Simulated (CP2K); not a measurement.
# Core excitations of 4-cyanopyridine

Wanted: line positions and strengths at the C K edge of 4-cyanopyridine.

Program: CP2K 2026.2. Level of theory: linear-response TDDFT with core-valence separation, all-electron GAPW. Results are calculated unless marked as measured.

## (1) The structure

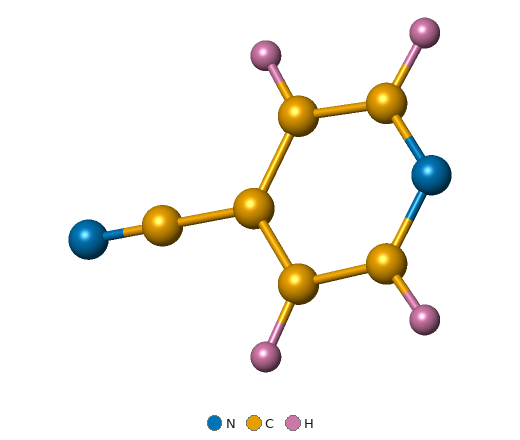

The starting structure, seen from a free direction (nitrogen blue, carbon orange, hydrogen pink).

Bond lengths: N1–C2 1.160 Å, C2–C3 1.432 Å, C3–C4 1.394 Å, C4–C5 1.383 Å, C5–N6 1.350 Å, N6–C7 1.350 Å, C3–C8 1.394 Å, C7–C8 1.383 Å, C4–H9 1.085 Å, C5–H10 1.087 Å, C7–H11 1.087 Å, C8–H12 1.085 Å. Angles: N1–C2–C3 180.0°, C2–C3–C4 120.1°, C2–C3–C8 120.1°, C4–C3–C8 119.7°, C3–C4–C5 117.9°, C3–C4–H9 121.8°, C5–C4–H9 120.3°, C4–C5–N6 123.6°, C4–C5–H10 121.2°, N6–C5–H10 115.2°, C5–N6–C7 117.2°, N6–C7–C8 123.6°, N6–C7–H11 115.2°, C8–C7–H11 121.2°.

## (2) Relaxing the start structure

The start structure is a rough guess, built from the bonding pattern.

run.inp reads:

```
&GLOBAL
  PROJECT mol
  RUN_TYPE GEO_OPT
  PRINT_LEVEL LOW
  PREFERRED_DIAG_LIBRARY SCALAPACK
&END GLOBAL
&MOTION
  &GEO_OPT
    OPTIMIZER BFGS
    MAX_ITER 60
    MAX_FORCE 6.0E-4
    MAX_DR 6.0E-3
    RMS_DR 3.0E-3
  &END GEO_OPT
&END MOTION
&FORCE_EVAL
  &DFT
    BASIS_SET_FILE_NAME BASIS_MOLOPT_UZH
    POTENTIAL_FILE_NAME POTENTIAL_UZH
    CHARGE 0
    &MGRID
      CUTOFF 320
      REL_CUTOFF 40
    &END MGRID
    &SCF
      EPS_SCF 1.0E-6
      MAX_SCF 60
    &END SCF
    &XC
      &XC_FUNCTIONAL PBE
      &END XC_FUNCTIONAL
    &END XC
  &END DFT
  &SUBSYS
    &CELL
      ABC 13 13 13
      PERIODIC XYZ
    &END CELL
    &TOPOLOGY
      &CENTER_COORDINATES
      &END CENTER_COORDINATES
    &END TOPOLOGY
    &COORD
      N     3.408800    0.382000    0.066900
      C     2.255900    0.252800    0.044300
      C     0.832900    0.093300    0.016300
      C     0.002800    1.213000    0.034500
      C    -1.364400    1.006400    0.006200
      N    -1.934000   -0.216700   -0.038000
      C    -1.106600   -1.283300   -0.054700
      C     0.272500   -1.182100   -0.029100
      H     0.403900    2.220800    0.069700
      H    -2.060000    1.841200    0.018400
      H    -1.599300   -2.251300   -0.090300
      H     0.887600   -2.076000   -0.044400
    &END COORD
    &KIND N
      BASIS_SET TZV2P-MOLOPT-PBE-GTH-q5
      POTENTIAL GTH-PBE-q5
    &END KIND
    &KIND C
      BASIS_SET TZV2P-MOLOPT-PBE-GTH-q4
      POTENTIAL GTH-PBE-q4
    &END KIND
    &KIND H
      BASIS_SET TZV2P-MOLOPT-PBE-GTH-q1
      POTENTIAL GTH-PBE-q1
    &END KIND
  &END SUBSYS
&END FORCE_EVAL
```

Started as:

```console
OMP_NUM_THREADS=2 cp2k.psmp -i run.inp -o run.out
```

Numbers of over 12 decimals in the logs are rounded to 6 here.

What it wrote:

```text
 [... set-up and first SCF ...]
    19 DIIS/Diag.  0.43E-06    1.2     0.00000055       -56.3495007866 -1.94E-12
  *** SCF run converged in    19 steps ***
  Electronic density on regular grids:        -38.0000000000        0.0000000000
  Core density on regular grids:               37.9999999974       -0.0000000026
  Total charge density on r-space grids:       -0.0000000026
  Total charge density g-space grids:          -0.0000000026
  Overlap energy of the core charge distribution:               9.01465e-06
[...]
Total charge density on r-space grids:       -0.0000000023
  Total charge density g-space grids:          -0.0000000023
  Overlap energy of the core charge distribution:               7.66902e-06
  Self energy of the core charge distribution:               -135.310536
  Core Hamiltonian energy:                                     41.252157
  Hartree energy:                                              54.479220
  Exchange-correlation energy:                                -16.771320
  Total energy:                                               -56.350470
 ENERGY| Total FORCE_EVAL ( QS ) energy [hartree]            -56.350470
```

Run time: 4.6 min. Hardware: 2 threads of Arm Neoverse V2, shared host; peak memory 1.2 GiB.

The optimisation converged. Bond lengths (Å): N1–C2 1.167, C2–C3 1.434, C3–C4 1.405, C3–C8 1.405, C4–C5 1.396, C5–N6 1.346, N6–C7 1.345, C7–C8 1.397, C–H 1.088 to 1.092.

## (3) C K edge, PBEh(45%), aug-cc-pVDZ

One atom of each bonding pattern is excited: C2 (bonded to C and N), C3 (bonded to 3 C), C4 (bonded to 2 C and H), counted 2 times and C5 (bonded to C, N and H), counted 2 times.

run.inp reads:

```
&GLOBAL
  PROJECT mol
  RUN_TYPE ENERGY
  PRINT_LEVEL LOW
  PREFERRED_DIAG_LIBRARY SCALAPACK
&END GLOBAL
&FORCE_EVAL
  &DFT
    BASIS_SET_FILE_NAME EMSL_BASIS_SETS
    POTENTIAL_FILE_NAME POTENTIAL
    AUTO_BASIS RI_XAS MEDIUM
    CHARGE 0
    &MGRID
      CUTOFF 300
      REL_CUTOFF 50
      NGRIDS 5
    &END MGRID
    &QS
      METHOD GAPW
    &END QS
    &POISSON
      PERIODIC NONE
      PSOLVER WAVELET
    &END POISSON
    &SCF
      SCF_GUESS ATOMIC
      EPS_SCF 1.0E-07
      MAX_SCF 60
    &END SCF
    &XC
      &XC_FUNCTIONAL
        &HYB_GGA_XC_PBEH
          _BETA 0.45
        &END HYB_GGA_XC_PBEH
      &END XC_FUNCTIONAL
      &HF
        FRACTION 0.45
        &MEMORY
          MAX_MEMORY 4800
        &END MEMORY
      &END HF
    &END XC
    &XAS_TDP
      &DONOR_STATES
        DEFINE_EXCITED BY_INDEX
        ATOM_LIST 2 3 4 5
        STATE_TYPES 1s 1s 1s 1s
        N_SEARCH 8
        LOCALIZE
      &END DONOR_STATES
      TAMM_DANCOFF T
      N_EXCITED 30
      GRID C 150 200
      &KERNEL
        RI_REGION 3
        &XC_FUNCTIONAL
          &HYB_GGA_XC_PBEH
            _BETA 0.45
          &END HYB_GGA_XC_PBEH
        &END XC_FUNCTIONAL
        &EXACT_EXCHANGE
          FRACTION 0.45
        &END EXACT_EXCHANGE
      &END KERNEL
    &END XAS_TDP
    &LOCALIZE
    &END LOCALIZE
  &END DFT
  &SUBSYS
    &CELL
      ABC 14 14 14
      PERIODIC NONE
    &END CELL
    &TOPOLOGY
      &CENTER_COORDINATES
      &END CENTER_COORDINATES
    &END TOPOLOGY
    &COORD
      N     3.438306    0.343150    0.060305
      C     2.276909    0.228433    0.033260
      C     0.850611    0.085095    0.006681
      C     0.014245    1.213613    0.027441
      C    -1.367612    1.014239    0.009829
      N    -1.955577   -0.195855   -0.025251
      C    -1.139386   -1.265293   -0.044481
      C     0.255015   -1.186458   -0.031050
      H     0.433861    2.217541    0.057277
      H    -2.042699    1.872765    0.026432
      H    -1.630177   -2.240567   -0.072299
      H     0.866505   -2.086662   -0.048144
    &END COORD
    &KIND N
      BASIS_SET aug-cc-pVDZ
      POTENTIAL ALL
    &END KIND
    &KIND C
      BASIS_SET aug-cc-pVDZ
      POTENTIAL ALL
    &END KIND
    &KIND H
      BASIS_SET aug-cc-pVDZ
      POTENTIAL ALL
    &END KIND
  &END SUBSYS
&END FORCE_EVAL
```

What it wrote:

```text
[banner, memory and clock lines left out]
 [... set-up lines ...]
 [... banner ...]
 TOTAL NUMBERS AND MAXIMUM NUMBERS
  Total number of            - Atomic kinds:                                   3
                             - Atoms:                                         12
                             - Shell sets:                                    84
                             - Shells:                                        92
                             - Primitive Cartesian functions:                164
                             - Cartesian basis functions:                    236
                             - Spherical basis functions:                    220
  Maximum angular momentum of the orbital basis functions:                     2
 SCF PARAMETERS         Density guess:                                    ATOMIC
                        max_scf:                                              60
                        max_scf_history:                                       0
                        max_diis:                                              4
                        eps_scf:                                        1.00E-07
                        eps_scf_history:                                0.00E+00
                        eps_diis:                                       1.00E-01
                        eps_eigval:                                     1.00E-05
                        level_shift [a.u.]:                             0.000000
                        Mixing method:                           DIRECT_P_MIXING
                        No outer SCF
 Extrapolation method: initial_guess
 Number of electrons:                                                         54
 Number of occupied orbitals:                                                 27
 Number of molecular orbitals:                                                27
 Number of orbital functions:                                                220
 Number of independent orbital functions:                                    220
 SCF WAVEFUNCTION OPTIMIZATION
  Step     Update method      Time    Convergence         Total energy    Change
     1 P_Mix/Diag. 0.40E+00   19.7     3.24206712      -342.5273631315 -3.43E+02
     2 P_Mix/Diag. 0.40E+00    3.8     2.27277374      -341.3094757744  1.22E+00
     3 P_Mix/Diag. 0.40E+00    3.7     1.08628732      -340.7540403638  5.55E-01
     4 P_Mix/Diag. 0.40E+00    3.7     0.66404444      -340.4864095969  2.68E-01
     5 P_Mix/Diag. 0.40E+00    3.7     0.36783598      -340.3501841868  1.36E-01
     6 P_Mix/Diag. 0.40E+00    3.7     0.21358313      -340.2774937968  7.27E-02
     7 P_Mix/Diag. 0.40E+00    3.6     0.12176621      -340.2372498215  4.02E-02
     8 P_Mix/Diag. 0.40E+00    3.6     0.07181308      -340.2143653762  2.29E-02
     9 DIIS/Diag.  0.20E-02    3.7     0.06956808      -340.2011101963  1.33E-02
    10 DIIS/Diag.  0.24E-03    3.7     0.00092899      -340.1819621142  1.91E-02
    11 DIIS/Diag.  0.16E-03    3.7     0.00130483      -340.1819621920 -7.78E-08
    12 DIIS/Diag.  0.36E-03    3.7     0.00044041      -340.1819622056 -1.35E-08
    13 DIIS/Diag.  0.90E-04    3.7     0.00008422      -340.1819622725 -6.70E-08
    14 DIIS/Diag.  0.14E-04    3.7     0.00002016      -340.1819622750 -2.51E-09
    15 DIIS/Diag.  0.22E-05    3.7     0.00000791      -340.1819622752 -1.30E-10
    16 DIIS/Diag.  0.10E-05    3.8     0.00000157      -340.1819622752 -9.04E-12
    17 DIIS/Diag.  0.33E-06    3.7     0.00000090      -340.1819622752 -1.53E-12
    18 DIIS/Diag.  0.19E-06    3.7     0.00000022      -340.1819622752 -2.84E-13
    19 DIIS/Diag.  0.32E-06    3.8     0.00000044      -340.1819622752  1.14E-13
    20 DIIS/Diag.  0.12E-06    3.7     0.00000002      -340.1819622752 -2.27E-13
  *** SCF run converged in    20 steps ***
  Electronic density on regular grids:        -39.1074109697       14.8925890303
  Core density on regular grids:               54.0000000000       -0.0000000000
  Hard and soft densities (Lebedev):         -293.7213188956     -278.8287293947
  Total Rho_soft + Rho1_hard - Rho1_soft      -54.0000004705
  Total charge density (r-space):              -0.0000004705
  Total Rho_soft + Rho0_soft (g-space):        -0.0000005407
  Overlap energy of the core charge distribution:               3.04902e-05
  Self energy of the core charge distribution:               -275.917529
  Core Hamiltonian energy:                                    -57.336611
  Hartree energy:                                             106.994499
  Exchange-correlation energy:                                -10.325302
  Hartree-Fock Exchange energy:                               -20.526254
  GAPW| Exc from hard and soft atomic rho1:                   -16.501276
  GAPW| local Eh = 1 center integrals:                        -66.569520
  Total energy:                                              -340.181962
  !===========================================================================!
  !                              XAS TDP                                      !
  !    Starting TDDFPT driven X-rays absorption spectroscopy calculations     !
  !===========================================================================!
  # Create and initialize the XAS_TDP environment
 LOCALIZE| The spread relative to a set of orbitals is computed
 LOCALIZE| Orbitals to be localized: Those with index between          1 and        8
 LOCALIZE| Spread defined by the Berry phase operator
 LOCALIZE| Optimal unitary transformation generated by Jacobi algorithm
  XAS_TDP| Reference calculation: Restricted Closed-Shell Kohn-Sham
  XAS_TDP| Tamm-Dancoff Approximation (TDA): On
  XAS_TDP| Transition Dipole Representation: VELOCITY
  XAS_TDP| EPS_PGF_XAS: 1.0E-05 (= EPS_PGF_ORB)
  XAS_TDP| EPS_FILTER: 1.0E-10
  XAS_TDP| Radial Grid(s) Info: Kind,  na,  nr
                                   C, 150, 200
  XAS_TDP| RI Region's Radius:  3.00 Ang
  XAS_TDP| XC Kernel Functional(s) used for the kernel:
 [... set-up lines ...]
  XAS_TDP| Exact Exchange Kernel: Yes
  EXACT_EXCHANGE| Scale: 0.450
  EXACT_EXCHANGE| Potential : Coulomb
  EXACT_EXCHANGE| EPS_SCREENING: 1.0E-08
  XAS_TDP| Overlap matrix occupation:  1.00
  # Localizing core orbitals for better identification
    Spread Functional     sum_in -w_i ln(|z_in|^2)    sum_in w_i(1-|z_in|^2)
                          sum_in w_i(1-|z_in|^2)/n
    Initial Spread (Berry) :                 3.7072926836        3.6378584368
                                             0.4547323046
    Localization by iterative Jacobi rotation
    Localization  for spin   1 converged in      3 iterations
    Spread Functional     sum_in -w_i ln(|z_in|^2)    sum_in w_i(1-|z_in|^2)
                          sum_in w_i(1-|z_in|^2)/n
    Total Spread (Berry) :                   0.7324836111        0.7318427825
                                             0.0914803478
  # Diagonalize localized MOs wrt the KS matrix in the subspace of each excited
    atom for better donor state identification.
  # Assign the relevant subset of the    8  lowest energy MOs to excited atoms
                    Associated    Associated        Distance to   MO spread (Ang^2)
  Spin  MO index    atom index     atom kind    MO center (Ang)   -w_i ln(|z_ij|^2)
     1         3             3             C          6.716E-05           2.757E-02
     1         5             5             C          5.972E-05           2.757E-02
     1         6             2             C          1.790E-05           2.759E-02
     1         8             4             C          2.333E-05           2.757E-02
  # Integrating the xc kernel on the atomic grids ...
      Excited atom, natoms in RI_REGION:
                 2                    7
                 3                   10
                 4                    9
                 5                    8
  # Computing the RI 3-center Coulomb integrals ...
  # Computing the RI 3-center Exchange integrals for batch    1(/   2) of 2 atoms of kind: C
  # Start of calculations for donor state of type 1s for atom   3 of kind C
    The following localized MO(s) have been associated with the donor state(s)
    based on the overlap with the components of a minimal STO basis:
                                             Spin   MO index     overlap(sum)
                                                1          3          0.97918
    The next best overlap for spin 1 is 0.00000 for MO with index    1
    Mulliken population analysis retricted to the associated MO(s) yields:
                                                  Spin  MO index     charge
                                                     1         3      0.978
    Calculations done:
    First singlet XAS excitation energy (eV):                281.717208
  # Start of calculations for donor state of type 1s for atom   4 of kind C
    The following localized MO(s) have been associated with the donor state(s)
    based on the overlap with the components of a minimal STO basis:
                                             Spin   MO index     overlap(sum)
                                                1          8          0.97297
    The next best overlap for spin 1 is 0.00000 for MO with index    1
    Mulliken population analysis retricted to the associated MO(s) yields:
                                                  Spin  MO index     charge
                                                     1         8      0.971
    Calculations done:
    First singlet XAS excitation energy (eV):                281.148992
  # Computing the RI 3-center Exchange integrals for batch    2(/   2) of 2 atoms of kind: C
  # Start of calculations for donor state of type 1s for atom   2 of kind C
    The following localized MO(s) have been associated with the donor state(s)
    based on the overlap with the components of a minimal STO basis:
                                             Spin   MO index     overlap(sum)
                                                1          6          0.99395
    The next best overlap for spin 1 is 0.00000 for MO with index    1
    Mulliken population analysis retricted to the associated MO(s) yields:
                                                  Spin  MO index     charge
                                                     1         6      0.994
    Calculations done:
    First singlet XAS excitation energy (eV):                281.856811
  # Start of calculations for donor state of type 1s for atom   5 of kind C
    The following localized MO(s) have been associated with the donor state(s)
    based on the overlap with the components of a minimal STO basis:
                                             Spin   MO index     overlap(sum)
                                                1          5          0.98439
    The next best overlap for spin 1 is 0.00000 for MO with index    1
    Mulliken population analysis retricted to the associated MO(s) yields:
                                                  Spin  MO index     charge
                                                     1         5      0.983
    Calculations done:
    First singlet XAS excitation energy (eV):                281.645059
  !===========================================================================!
  !     End of TDDFPT driven X-rays absorption spectroscopy calculations      !
  !===========================================================================!
 ENERGY| Total FORCE_EVAL ( QS ) energy [hartree]           -340.181962
```

It took 1.9 min on 2 threads; peak memory 2.8 GiB.

220 basis functions. The leading line of an atom is its first one with 35 % of the strongest within 2.5 eV of its lowest line over the strength cut. The first lines with a strength over 0.0015, states within 0.01 eV together:

```
                              atom  energy (eV)  states  strength, one atom
            C2 (bonded to C and N)       281.86       1              0.0314
                                         282.49       1              0.0568
                                         285.36       1              0.0313
                                         287.22       1              0.0024
                                         287.37       1              0.0029
                                         288.20       1              0.0020
                                         289.11       1              0.0016
                C3 (bonded to 3 C)       281.72       1              0.0452
                                         286.25       1              0.0084
                                         286.89       1              0.0118
                                         287.36       1              0.0097
                                         288.15       1              0.0019
                                         288.50       1              0.0081
                                         288.81       1              0.0061
 C4 (bonded to 2 C and H), 2 alike       281.15       1              0.0486
                                         282.88       1              0.0040
                                         285.00       1              0.0136
                                         285.90       1              0.0046
                                         286.15       1              0.0035
                                         286.46       1              0.0041
                                         286.48       1              0.0021
C5 (bonded to C, N and H), 2 alike       281.64       1              0.0539
                                         283.30       1              0.0033
                                         285.59       1              0.0124
                                         286.63       1              0.0032
                                         287.21       1              0.0035
                                         287.38       1              0.0083
                                         287.71       1              0.0027
```

On this uncorrected scale the thresholds (GW2X ionisation energy less its shift, from the run below) lie at C2 287.7, C3 288.3, C4 287.3 and C5 287.8 eV; lines above them are discretised continuum.

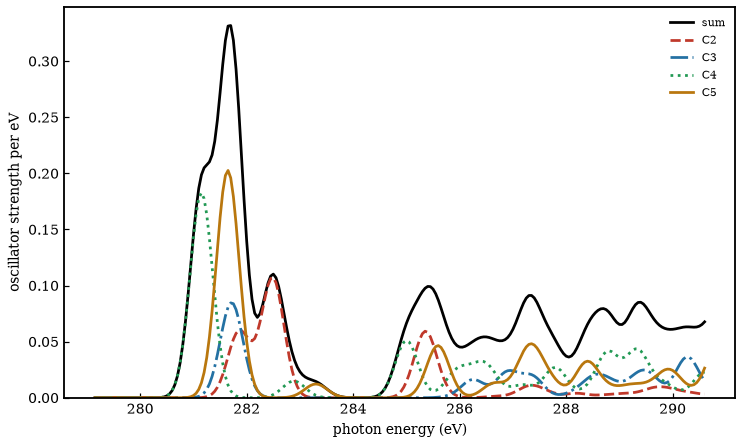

The C K spectrum of all atoms, Gaussian full width 0.5 eV.

(Part 1 of 2 ends here.)

[Banner, clock and machine lines of the logs are left out without a mark of their own.]

[Logs are printed without paths, hosts, clocks, repeated set-up lines and the standing remarks that a program may print on its own settings, such as how far it seeks lower states.]

[Hosts, paths, dates, database ids (printed as entryN), source tags and the programs' standing remarks are cut or masked in the printed files.]
